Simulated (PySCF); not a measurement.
## EPR calculation, with input and output: CH5Ge

CH5Ge, multiplicity 2, SMILES [CH2][GeH3], computed with UKS B3LYP, def2-TZVP-core on Ge, pcH-1 on C H, non-relativistic, mean-field spin-orbit, GIAO (PySCF 2.14.0).

It belongs to a series of runs on one base structure; here: H removed from sp3 C.

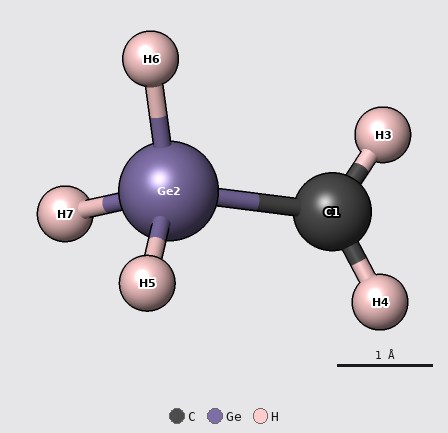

Fig. 1: The structure (ball-and-stick view, seen at a tilt; atoms are numbered from 1 in the order of the input). Sticks mark near contacts.

**Input**
```
{"job": {"kind": "epr", "basis": "pcH-1"}, "charge": 0, "multiplicity": 2}
C      1.137762    -0.142173     0.102420
Ge    -0.734745     0.101625    -0.054418
H      1.846010     0.589957    -0.244095
H      1.570296    -1.040784     0.506333
H     -1.462029    -0.635291     1.020063
H     -1.092634     1.549179     0.003660
H     -1.261326    -0.417610    -1.361040
```

The first line tells a small driver script what to run in PySCF; the rest is the geometry in Å.

Run as:
```bash
OMP_NUM_THREADS=1 python <driver script> task.json out
```

**Log**
```
UKS, coarse grid
  cycle   1  E = -2118.04334401  |g| = 1.31e+00
  cycle   2  E = -2118.01848601  |g| = 8.26e-01
  cycle   3  E = -2118.08961793  |g| = 3.42e-01
  cycle   4  E = -2118.10792420  |g| = 1.77e-02
  cycle   5  E = -2118.10803135  |g| = 7.14e-03
  cycle   6  E = -2118.10805910  |g| = 1.49e-03
  cycle   7  E = -2118.10806019  |g| = 7.75e-04
UKS, final grid
  cycle   1  E = -2118.10805204  |g| = 6.15e-04
  cycle   2  E = -2118.10805203  |g| = 8.24e-04
  cycle   3  E = -2118.10805216  |g| = 5.13e-05
  cycle   4  E = -2118.10805216  |g| = 2.34e-05
E = -2118.10805216 Eh   <S^2> = 0.7538 (exact 0.7500)
g shifts (ppm)      1          2          3
  rmc          -133       -133       -133
  gc             31          9         31
  oz_so       -1539       -618        258
  total       -1640       -742        156
hyperfine (MHz)  atom isotope    a_iso     a_fc   dipolar eigenvalues
    0   13C      90.09      90.26    -79.04    -77.79    156.83
    1  73Ge      22.14      22.50     -1.04     -0.41      1.45
    2    1H     -59.16     -59.17    -38.01     -1.12     39.13
    3    1H     -59.15     -59.15    -38.00     -1.13     39.13
    4    1H      22.43      22.44     -3.06     -2.43      5.49
    5    1H      21.70      21.71     -3.06     -2.43      5.49
    6    1H     101.39     101.40     -2.66     -2.37      5.03
```

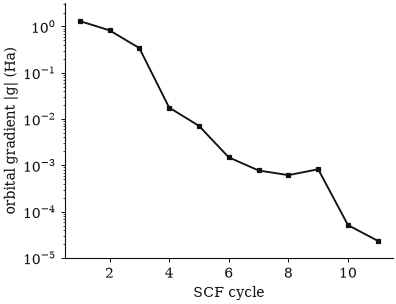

Fig. 2: Convergence of the self-consistent field: orbital gradient |g| against the SCF cycle. All cycles printed in the log are drawn one after another.

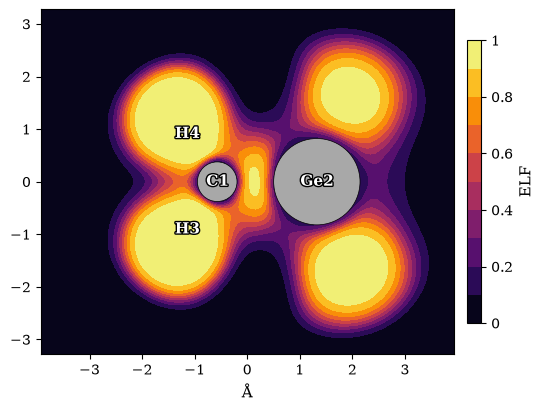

Fig. 3: Electron localisation function on the plane of atoms Ge2, C1 and H4. Grey discs, where drawn, cover atomic cores. C–Ge (1.89 Å): the ELF peaks at about 0.95 in the valence shell of C, 0.7 Å from its nucleus, and is about 0.65 at the midpoint.

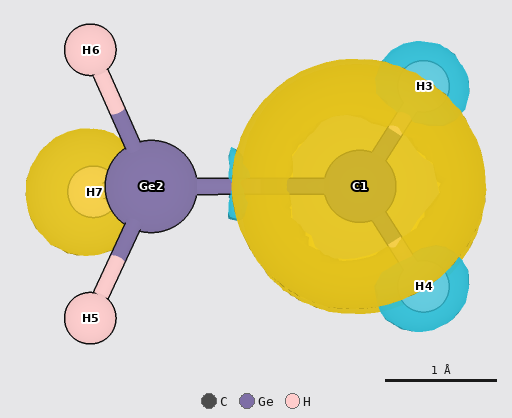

Fig. 4: Isosurfaces of the spin density (α minus β) at +0.015 (yellow) and −0.015 e/Å³ (cyan), seen face on. The unpaired spin (1 electron) lies mostly on C1 (about 0.8) and Ge2 (about 0.1), in electrons by Hirshfeld's partition.

**Results in brief**

```csv
quantity,value
outcome,converged
total energy,−2118.108052 hartree
⟨S²⟩,0.754
isotropic g,2.0016
hardware,"1 CPU thread, shared host"
wall time,33 s
peak memory,0.63 GiB
```

Hardware used: one thread of Arm Neoverse V2. The machine was shared with other jobs.
